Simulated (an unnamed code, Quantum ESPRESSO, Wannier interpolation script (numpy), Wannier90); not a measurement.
# free-standing triangular Co monolayer, spacing 3.0 A: anomalous Hall and Nernst conductivities from Wannier functions, part 2 of 3

Aim: the intrinsic anomalous Hall and Nernst conductivities of free-standing triangular Co monolayer, spacing 3.0 A, and how far they are converged.

Quantum ESPRESSO and Wannier90; PBE, plane waves, spinors with spin–orbit coupling; Wannier interpolation.

So far. Step 2 (The state with spin–orbit coupling): The run ends ferromagnetic, in the typed pattern.

## 7. Check of the interpolation

Level of this step: PBE plane-wave DFT on spinors with spin-orbit coupling, PseudoDojo norm-conserving fully relativistic potentials; Wannier interpolation (Wannier90).

Before any sum the model is held against the path.

Input file w.win:

```
(the same file with)
geninterp = true
```

The run is started by

```
> OMP_NUM_THREADS=1 postw90.x w > geninterp.out
```

What it wrote:

```text
[excerpt: banners, tables of k-points and intermediate centres left out]
                                    SYSTEM
                                    ------
                              Lattice Vectors (Ang)
                    a_1     3.000000   0.000000   0.000000
                    a_2    -1.500000   2.598076   0.000000
                    a_3     0.000000   0.000000  14.000000
                   Unit Cell Volume:     109.11919  (Ang^3)
                        Reciprocal-Space Vectors (Ang^-1)
                    b_1     2.094395   1.209200  -0.000000
                    b_2     0.000000   2.418399   0.000000
                    b_3     0.000000  -0.000000   0.448799
 *----------------------------------------------------------------------------*
 |   Site       Fractional Coordinate          Cartesian Coordinate (Ang)     |
 +----------------------------------------------------------------------------+
 | co   1   0.00000   0.00000   0.50000   |    0.00000   0.00000   7.00000    |
 *----------------------------------------------------------------------------*
 *-------------------------------- POSTW90 -----------------------------------*
 |  Number of Wannier Functions               :                18             |
 |  Number of electrons per state             :                 1             |
 |  Scissor shift applied to conduction bands :             0.000             |
 |  Number of valence bands                   :       not defined             |
 |  Fermi energy (eV)                         :             0.000             |
 |  Output verbosity (1=low, 5=high)          :                 1             |
 |  Timing Level (1=low, 5=high)              :                 1             |
 |  Optimisation (0=memory, 3=speed)          :                 3             |
[... cut ...]
 *----------------------------------------------------------------------------*
 *----------------------------------------------------------------------------*
 *------------------------Generic Band Interpolation--------------------------*
 |  Compute Properties at given k-points      :                 T             |
 |  Calculate band gradients                  :                 F             |
 |  Write data into a single file             :                 T             |
 *----------------------------------------------------------------------------*
 *---------------------------------- K-MESH ----------------------------------*
 +----------------------------------------------------------------------------+
 |                    Distance to Nearest-Neighbour Shells                    |
 |                    ------------------------------------                    |
 |          Shell             Distance (Ang^-1)          Multiplicity         |
 |          -----             -----------------          ------------         |
 +----------------------------------------------------------------------------+
 | The b-vectors are chosen automatically                                     |
 | The following shells are used:                       1,  2                 |
 +----------------------------------------------------------------------------+
 |                        Shell   # Nearest-Neighbours                        |
 |                        -----   --------------------                        |
 |                          1               2                                 |
 |                          2               6                                 |
 +----------------------------------------------------------------------------+
 | Completeness relation is fully satisfied [Eq. (B1), PRB 56, 12847 (1997)]  |
 +----------------------------------------------------------------------------+
 |                  b_k Vectors (Ang^-1) and Weights (Ang^2)                  |
 |                  ----------------------------------------                  |
 |            No.         b_k(x)      b_k(y)      b_k(z)        w_b           |
 |            ---        --------------------------------     --------        |
 +----------------------------------------------------------------------------+
 |                           b_k Directions (Ang^-1)                          |
 |                           -----------------------                          |
 |            No.           x           y           z                         |
 |            ---        --------------------------------                     |
 +----------------------------------------------------------------------------+
 Reading restart information from file w.chk :
 written on   at 20:47:14 ... done
 *---------------------------------------------------------------------------*
 |                      Generic Band Interpolation routines                  |
 *---------------------------------------------------------------------------*
 |                                All done.                                  |
 *---------------------------------------------------------------------------*
 All done: postw90 exiting
```

Wannier model against the run's bands. Electronic bands along the path, in eV, zero at the Fermi level; # counts the bands kept:

```csv
point,#6,#7,#8,#9,#10,#11,#12,#13
Γ,-2.02,-1.94,-0.37,-0.25,-0.11,0.29,0.37,1.11
M,-1.32,-0.63,0.11,0.17,0.72,1.71,1.72,3.08
K,-0.59,-0.48,-0.35,-0.27,0.14,4.46,4.70,4.76
Γ,-2.02,-1.94,-0.37,-0.25,-0.11,0.29,0.37,1.11
```

The same for DFT:

| point | #6 | #7 | #8 | #9 | #10 | #11 | #12 | #13 |
| --- | --- | --- | --- | --- | --- | --- | --- | --- |
| Γ | -2.02 | -1.94 | -0.37 | -0.25 | -0.11 | 0.29 | 0.37 | 1.11 |
| M | -1.32 | -0.64 | 0.12 | 0.17 | 0.73 | 1.56 | 1.62 | 2.93 |
| K | -0.55 | -0.45 | -0.34 | -0.27 | 0.14 | 4.26 | 4.30 | 4.35 |
| Γ | -2.02 | -1.94 | -0.37 | -0.25 | -0.11 | 0.29 | 0.37 | 1.11 |

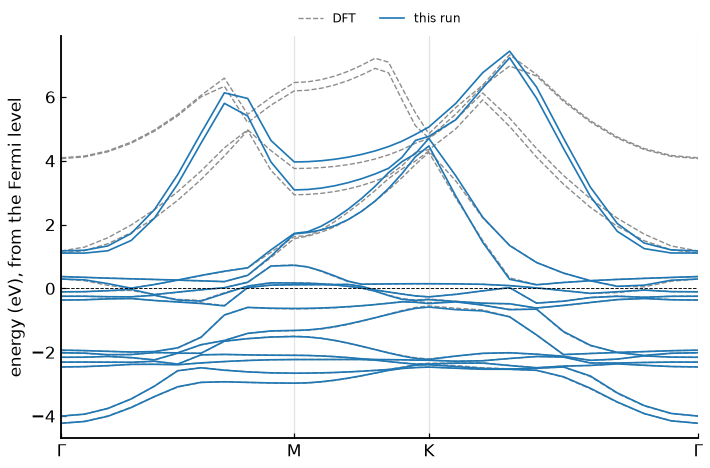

Electronic bands along the path; dashed: DFT.

Numbers from this step:

- miss along the path near the Fermi energy, r.m.s.: 0.0262 eV
- miss along the path near the Fermi energy, largest: 0.2474 eV

## 8. Hall conductivity by postw90

postw90 sums the same curvature point by point at zero temperature, here on a coarse mesh as a check of size and sign.

Input file w.win:

```
(the same file with)
berry = true
berry_task = ahc
berry_kmesh = 60 60 1
berry_curv_adpt_kmesh = 5
berry_curv_adpt_kmesh_thresh = 200
fermi_energy_min = -3.0295
fermi_energy_max = -1.0295
fermi_energy_step = 0.1
```

The run is started by

```
> OMP_NUM_THREADS=1 mpirun -n 2 postw90.x w > ahc.out
```

What it wrote:

```text
[excerpt: banners, tables of k-points and intermediate centres left out]
                                    SYSTEM
                                    ------
                              Lattice Vectors (Ang)
                    a_1     3.000000   0.000000   0.000000
                    a_2    -1.500000   2.598076   0.000000
                    a_3     0.000000   0.000000  14.000000
                   Unit Cell Volume:     109.11919  (Ang^3)
                        Reciprocal-Space Vectors (Ang^-1)
                    b_1     2.094395   1.209200  -0.000000
                    b_2     0.000000   2.418399   0.000000
                    b_3     0.000000  -0.000000   0.448799
 *----------------------------------------------------------------------------*
 |   Site       Fractional Coordinate          Cartesian Coordinate (Ang)     |
 +----------------------------------------------------------------------------+
 | co   1   0.00000   0.00000   0.50000   |    0.00000   0.00000   7.00000    |
 *----------------------------------------------------------------------------*
 *-------------------------------- POSTW90 -----------------------------------*
 |  Number of Wannier Functions               :                18             |
 |  Number of electrons per state             :                 1             |
 |  Scissor shift applied to conduction bands :             0.000             |
 |  Number of valence bands                   :       not defined             |
 |  Fermi energy     :      21 steps from   -3.030 to   -1.030 eV             |
 |  Output verbosity (1=low, 5=high)          :                 1             |
 |  Timing Level (1=low, 5=high)              :                 1             |
 |  Optimisation (0=memory, 3=speed)          :                 3             |
[... cut ...]
 ==========     9.6026    26.4517  -228.8541
 Fermi energy (ev):   -2.0295
  Points triggering refinement:    0( 0.00%)
 AHC (S/cm)       x          y          z
 ==========     9.0231    26.5763   -67.2904
 Fermi energy (ev):   -1.9295
  Points triggering refinement:   24( 0.67%)
 AHC (S/cm)       x          y          z
 ==========     4.5770    22.3538   118.0708
 Fermi energy (ev):   -1.8295
  Points triggering refinement:    0( 0.00%)
 AHC (S/cm)       x          y          z
 ==========    -6.3280     2.1393   164.0388
 Fermi energy (ev):   -1.7295
  Points triggering refinement:    0( 0.00%)
 AHC (S/cm)       x          y          z
 ==========    -3.2213     8.2555   257.1174
 Fermi energy (ev):   -1.6295
  Points triggering refinement:    0( 0.00%)
 AHC (S/cm)       x          y          z
 ==========    -3.9507     8.2529    58.6303
 Fermi energy (ev):   -1.5295
  Points triggering refinement:    0( 0.00%)
 AHC (S/cm)       x          y          z
 ==========    -3.0062     9.1850   180.0101
 Fermi energy (ev):   -1.4295
  Points triggering refinement:    0( 0.00%)
 AHC (S/cm)       x          y          z
 ==========    -7.6208     3.7452   191.3478
 Fermi energy (ev):   -1.3295
  Points triggering refinement:    6( 0.17%)
 AHC (S/cm)       x          y          z
 ==========   -26.5875   -19.2929   490.5093
 Fermi energy (ev):   -1.2295
  Points triggering refinement:    0( 0.00%)
 AHC (S/cm)       x          y          z
 ==========   -28.3117   -21.7020   176.6079
 Fermi energy (ev):   -1.1295
  Points triggering refinement:    0( 0.00%)
 AHC (S/cm)       x          y          z
 ==========   -25.4523   -17.8921    94.3374
 Fermi energy (ev):   -1.0295
  Points triggering refinement:    0( 0.00%)
 AHC (S/cm)       x          y          z
 ==========   -23.4576   -15.5195    65.0541
 All done: postw90 exiting
```

T = 0 K, mesh [60, 60, 1]. Table of anomalous Hall conductivity, xy by shift of the Fermi energy, zero at the Fermi energy typed for the model:

| shift of the Fermi energy (eV) | anomalous Hall conductivity, xy (e²/h) |
| --- | --- |
| -1.000 | -0.37 |
| -0.900 | -0.491 |
| -0.800 | -0.862 |
| -0.700 | -2.41 |
| -0.600 | -0.718 |
| -0.500 | 0.218 |
| -0.400 | -0.476 |
| -0.300 | -2.53 |
| -0.200 | -1.16 |
| -0.100 | -0.827 |
| 0.000 | -0.243 |
| 0.100 | 0.427 |
| 0.200 | 0.593 |
| 0.300 | 0.929 |
| 0.400 | 0.212 |
| 0.500 | 0.65 |
| 0.600 | 0.691 |
| 0.700 | 1.77 |
| 0.800 | 0.638 |
| 0.900 | 0.341 |
| 1.000 | 0.235 |

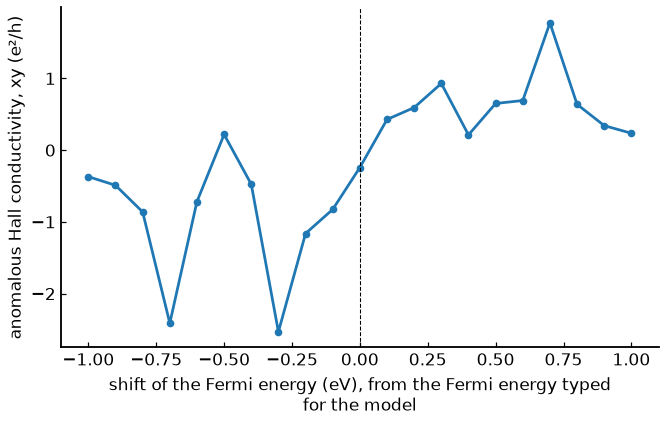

Anomalous Hall conductivity, xy against shift of the Fermi energy.

The scan is centred on the Fermi energy typed for the model. At zero temperature and on this coarse mesh it is a rough check: at zero shift it gives -0.243 against -0.561 from the script's dense sum.

(Part 2 of 3 ends here.)

[Logs and program files are shortened in this print: banners, set-up blocks, solver, clock and traceback lines can be left out without a mark of their own.]

[Logs are printed without paths, hosts, clocks, repeated set-up lines and the standing remarks that a program may print on its own settings, such as how far it seeks lower states.]

[Hosts, paths, dates, database ids (printed as entryN), source tags and the programs' standing remarks are cut or masked in the printed files.]

[Where a cell is said to come from a database of computed structures, the database is the Materials Project.]

[Lattice constants of own cells that a recipe calls measured were typed without a cited source.]

[This study's Quantum ESPRESSO runs used version 7.5.]
